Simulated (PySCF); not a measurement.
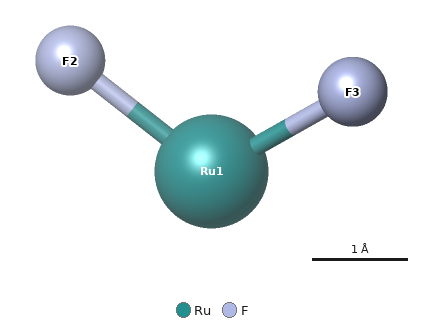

Fig. 1: The structure as given in the input (ball-and-stick view, seen at a tilt; atoms are numbered from 1 in the order of the input). Sticks mark near contacts. Bond lengths as drawn: F–Ru 1.89 Å.

## Run report: RuF$_{2}$, single-point calculation

System: RuF$_{2}$.
Method: RKS-based PBE0, Ru def2-TZVP with ECP28, F def2-TZVP; non-relativistic Hamiltonian with a scalar-relativistic core potential; density fitting (PySCF 2.14.0).

Input:
```python
from pyscf import gto, scf, dft
mol = gto.M(atom='''
Ru     0.000000     0.000000     0.000000
F      1.548200     0.000000     1.084100
F     -1.548200     0.000000     1.084100''',
    basis={'Ru': 'def2-TZVP', 'F': 'def2-TZVP'},
    ecp={'Ru': 'def2-TZVP'},
    charge=0, spin=0)
mf = dft.RKS(mol, xc='PBE0')
mf.grids.atom_grid = (50, 194)
aux = {'Ru': 'def2-universal-JKFIT', 'F': 'def2-universal-JKFIT'}
mf = mf.density_fit(auxbasis=aux)
mf.conv_tol = 1e-08
mf.diis_space = 10
mf.max_cycle = 60
mf.init_guess = 'minao'
mf.verbose = 4
mf.kernel()
```

The script is an equivalent of the set-up of the self-consistent field. The run itself was carried out by a driver, which started from the orbitals of the step before it where there was one and computed the further properties.

Launch command:
```bash
OMP_NUM_THREADS=2 python axn.py task.json out
```

Output:
```
init E= -286.507521792057
  HOMO = -0.622904871927015  LUMO = -0.597195625275937  gap/eV = 0.69958
cycle= 1 E= -294.201034297099  delta_E= -7.69  |g|=    1  |ddm|= 3.97
  HOMO = -0.0730161922614304  LUMO = -0.0682529706484504  gap/eV = 0.12961
cycle= 2 E= -293.92210253883  delta_E= 0.279  |g|= 1.51  |ddm|= 1.77
  HOMO = -0.273836145243769  LUMO = -0.194394621425356  gap/eV = 2.16171
cycle= 3 E= -294.371177857498  delta_E= -0.449  |g|= 0.315  |ddm|= 1.32
  HOMO = -0.24451950065334  LUMO = -0.161983613303068  gap/eV = 2.24592
cycle= 4 E= -294.381760132389  delta_E= -0.0106  |g|= 0.22  |ddm|= 0.237
  HOMO = -0.250893874756414  LUMO = -0.160766289189436  gap/eV = 2.45250
cycle= 5 E= -294.389854067216  delta_E= -0.00809  |g|= 0.0274  |ddm|= 0.12
  HOMO = -0.250963997637486  LUMO = -0.159629927659967  gap/eV = 2.48533
cycle= 6 E= -294.390066149631  delta_E= -0.000212  |g|= 0.0101  |ddm|= 0.0305
  HOMO = -0.252368848966912  LUMO = -0.160916616925658  gap/eV = 2.48854
cycle= 7 E= -294.390139169207  delta_E= -7.3e-05  |g|= 0.00455  |ddm|= 0.0238
  HOMO = -0.252409084208643  LUMO = -0.161348381522458  gap/eV = 2.47789
cycle= 8 E= -294.390168785545  delta_E= -2.96e-05  |g|= 0.00165  |ddm|= 0.0212
  HOMO = -0.252253466448804  LUMO = -0.16147347182395  gap/eV = 2.47025
cycle= 9 E= -294.390175487764  delta_E= -6.7e-06  |g|= 0.000642  |ddm|= 0.0122
  HOMO = -0.252161686815977  LUMO = -0.161503633436858  gap/eV = 2.46693
cycle= 10 E= -294.390176401913  delta_E= -9.14e-07  |g|= 0.000222  |ddm|= 0.00467
  HOMO = -0.252165010883957  LUMO = -0.161561049042575  gap/eV = 2.46546
cycle= 11 E= -294.390176505093  delta_E= -1.03e-07  |g|= 4.85e-05  |ddm|= 0.00255
  HOMO = -0.252170470729226  LUMO = -0.161557980874935  gap/eV = 2.46569
cycle= 12 E= -294.390176507859  delta_E= -2.77e-09  |g|= 5.94e-06  |ddm|= 0.000352
  HOMO = -0.252171960370035  LUMO = -0.161559349806215  gap/eV = 2.46569
```

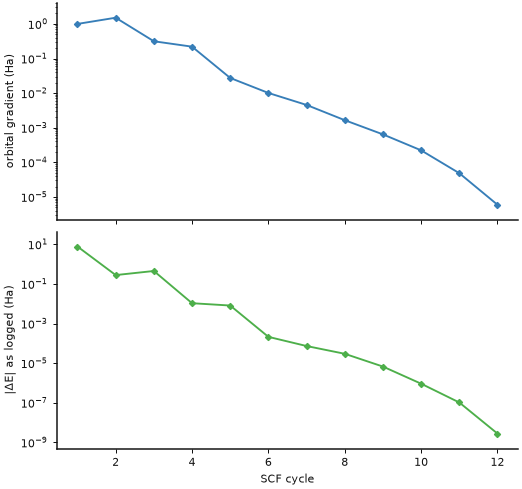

Fig. 2: Convergence of the self-consistent field: orbital gradient and size of the energy change against the SCF cycle. The residual falls almost steadily, with no more than small rises.

```
Extra cycle  E= -294.390176507848  delta_E= 1.11e-11  |g|= 1.08e-05  |ddm|= 9.36e-06
converged SCF energy = -294.390176507848
```

Key numbers:

| quantity | value |
| --- | --- |
| outcome | converged |
| SCF energy | −294.390177 hartree |
| hardware | 2 threads of Arm Neoverse V1, 24 GiB of memory available, shared host |
| wall time | 6.5 s (CPU time 11 s) |
| peak memory | 0.39 GiB |

Remarks:

The run takes a singlet; with an open-shell metal another spin state may lie lower.
